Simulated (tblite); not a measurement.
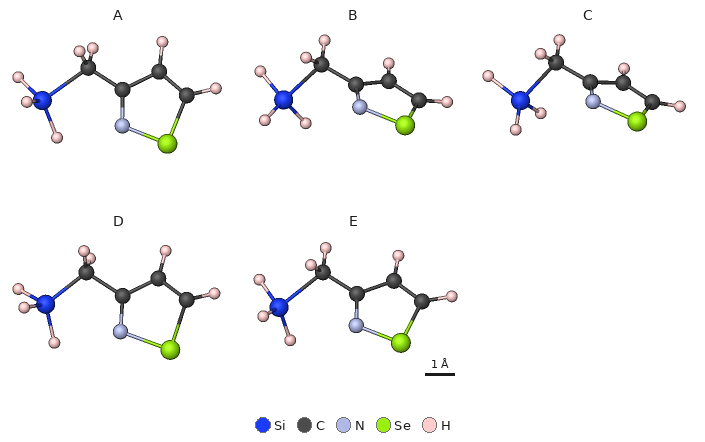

5 geometries from one relaxation of C₄H₇NSeSi (charge +1, multiplicity 2), in shuffled order. Style: ball-and-stick. Shown face on.

Level of theory: GFN2-xTB geometry optimisation, gas phase (tblite). 

### Put them in the order of the run, from the start to the converged end.

D, A, E, B, C. They are steps 0, 28, 42, 63, 125, at +255.6 kJ/mol, +40.6 kJ/mol, +21.6 kJ/mol, +3.53 kJ/mol relative to the last. The N atom moves most after the best rigid fit: 1.81 Å. By element the largest moves are N 1.81 Å, Se 1.76 Å, H 1.57 Å, C 0.83 Å, Si 0.46 Å. Among the contacts that change: C–Si 1.833 → 2.035 Å, N–Se 1.895 → 1.731 Å, C–C 1.481 → 1.347 Å, C–C 1.544 → 1.428 Å. Bond angles that change, for instance: C–C–H 105.5° → 128.1°, Se–C–H 107.2° → 122.6°, Se–C–C 94.8° → 109.2°. Among other motions, torsion angles change about C–C by about 90°, C–Si by about 35°. After 125 geometry steps the energy has fallen by 255.6 kJ/mol.

Timing: the GFN2-xTB geometry optimisation behind this (14 atoms in its input) needed 0.96 s on one thread of Arm Neoverse V1, with a peak memory of 0.18 GiB. The host was shared, so the time is rough.
